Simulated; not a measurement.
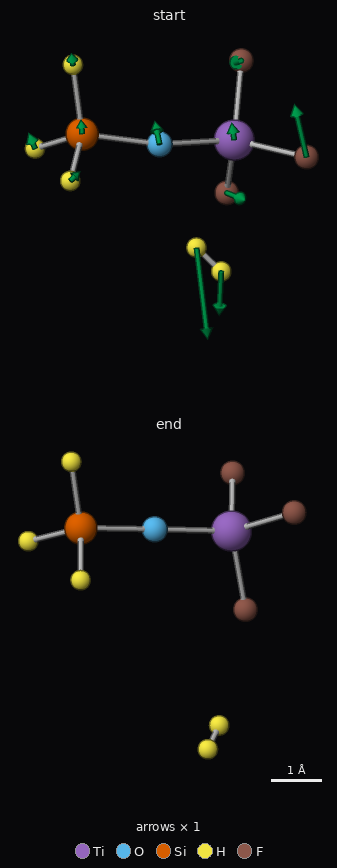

The structure of TiSiH$_{5}$OF$_{3}$ before (top) and after (bottom) a relaxation, at one scale. The green arrows give the displacements, at their true length.

Style: ball-and-stick. Shown at a tilt.

The run prepares an end point of a later path (reaction) calculation, from a guessed geometry.

Level of theory: RHF/def2-SVP.

Input file:
```yaml
crystal:
  periodic: [false, false, false]
  atoms:
    - { symbol: Ti, position_ang: [-0.112817, 0.112051, -0.005309] }
    - { symbol: O, position_ang: [-0.524448, -0.175029, 1.76624] }
    - { symbol: Si, position_ang: [-1.386761, -0.341956, 3.174828] }
    - { symbol: H, position_ang: [-2.587748, -1.168903, 2.911327] }
    - { symbol: H, position_ang: [-0.536523, -1.007369, 4.182894] }
    - { symbol: H, position_ang: [-1.803396, 0.990183, 3.661793] }
    - { symbol: F, position_ang: [1.560215, 0.464657, -0.247331] }
    - { symbol: F, position_ang: [-1.007183, 1.469905, -0.567305] }
    - { symbol: F, position_ang: [-0.587886, -1.236081, -0.972654] }
    - { symbol: H, position_ang: [1.432628, -2.10493, 1.049357] }
    - { symbol: H, position_ang: [0.993421, -1.778129, 1.504962] }
basis:
  gaussian: { orbitals: def2-SVP }
hamiltonian:
  xc: hf
relax:
  f_tol: 0.03
  max_steps: 50
```

Run as
```bash
dft run input.yaml --threads 4 --pin off --max-ram 5120MiB --backend cpu --events-out ev --progress --plain --runs-dir out
```

Question: What changed between the two?

Answer: The atom that moves furthest after the best rigid fit is H11 (1.87 Å). Largest moves by element: H 1.87 Å, F 1.15 Å, O 0.53 Å, Ti 0.37 Å, Si 0.30 Å. Near-neighbour distances that change, for instance: Ti1–H11 2.660 → 4.569 Å, Ti1–H10 2.901 → 3.968 Å, Ti1–O2 1.841 → 1.738 Å, H10–H11 0.712 → 0.748 Å. Among the angles between lasting bonds that change: Ti1–O2–Si3 161.5° → 179.6°, O2–Ti1–F7 112.5° → 109.8°. The energy falls by 31.7 kJ/mol in 28 accepted moves (33 points after the start). The largest force component goes from 2.3 to 0.019 eV/Å. The line search rejected the trial steps at points 7, 10, 12, 18, 23 of the run.

Limits of the set-up: the start holds two separate molecules, 2.2 Å apart at their closest, whose relative position is a soft coordinate and is computed without a dispersion correction; Hartree-Fock leaves out electron correlation.

Time and hardware: the run behind this (11 atoms in its input) took 27 s on 4 threads of AMD EPYC 9B45 (Zen 5), with a peak memory of 0.35 GiB. The host was shared, so the time is rough. The program was a development build.
